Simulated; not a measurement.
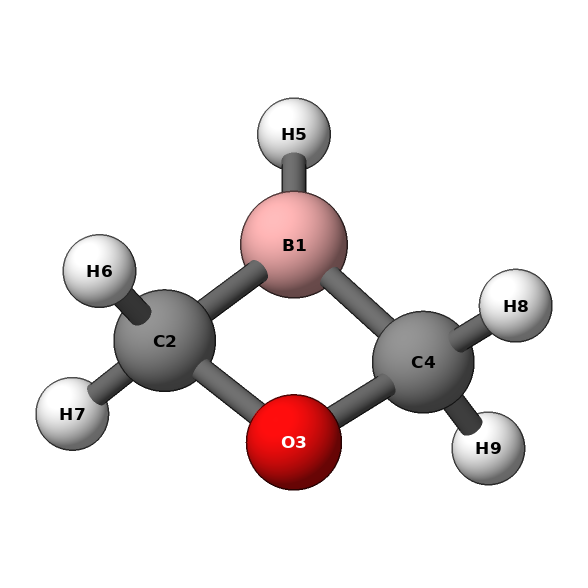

The questions are on Mulliken charges. The computed structure is the end point of a PBE0-D4/def2-TZVP optimisation. No frequency run is at hand to confirm it as a minimum. Method: RKS PBE0-D4/def2-TZVP.

### Which atom carries the highest charge (most positive or least negative)?

H6, H7, H8, H9 (0.12 e).

### And the lowest?

O3 (−0.30 e).

Give the Mulliken charges atom by atom.

| atom | value (e) |
| --- | --- |
| B1 | 0.08 |
| C2 | −0.14 |
| O3 | −0.30 |
| C4 | −0.14 |
| H5 | 0.04 |
| H6 | 0.12 |
| H7 | 0.12 |
| H8 | 0.12 |
| H9 | 0.12 |

Mulliken values depend strongly on the basis set and can even reverse the polarity of a bond.

Timing: the PBE0-D4/def2-TZVP run behind this (9 atoms in its input) took 14 s (wall time) on 2 threads of Arm Neoverse V1. The host was shared, so the time is rough. The program was a development build.
